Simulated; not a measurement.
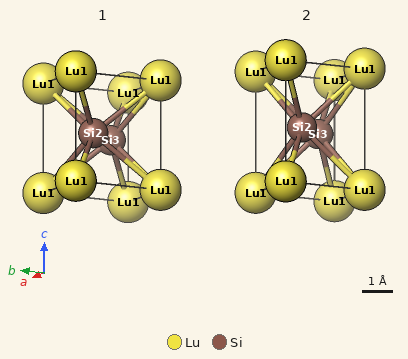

Two geometries of solid LuSi2 (built on the AlB2 type), drawn at one scale. One is the start of a relaxation, the other its converged end. Style: ball-and-stick. Shown: the cell of the calculation, from a free direction.

Computed with an electronic-structure code, DFT PBEsol, scalar-relativistic, plane waves, PAW. Set-up: plane-wave cutoff 420 eV; k-point mesh 10 × 10 × 8; occupations gaussian; smearing width 0.05 eV; no spin polarisation; cell and atoms relaxed; force threshold 0.01 eV/Å; at most 60 steps.

Q: Which geometry has the lower energy?

A: Structure 1 is the relaxed one. Over 6 accepted moves (8 points after the start) the energy falls by 0.454 eV per cell of the calculation. All forces vanish by symmetry, so only the cell relaxes. Pressure: 9.78 GPa at the start and 0.00 GPa at the end. At 2 points the geometry stayed and the basis and grid were re-selected for the new cell (energy shift of 3.2 meV per cell of the calculation at most each time). No atom moves by more than 0.005 Å relative to the cell. The drawn cell changes as follows: a = b 3.777 → 4.062 Å (+7.5 %), c 4.089 → 3.692 Å (−9.7 %); the volume changes by +4.4 %. Among the contacts that change: Si2–Si3 2.181 → 2.345 Å, Lu1–Si2 2.989 → 2.985 Å. The space group stays P6/mmm (No. 191).

Timing: a run of the PBEsol cell relaxation behind this (3 atoms in its input) took 16 s (wall time) on 4 threads of Arm Neoverse V2, with a peak memory of 0.41 GiB. Launch command: `dft run input.yaml --threads 4 --pin off --max-ram 8192MiB --backend cpu --events-out ev --progress --plain --runs-dir out`. The host was shared, and the program was a development build.
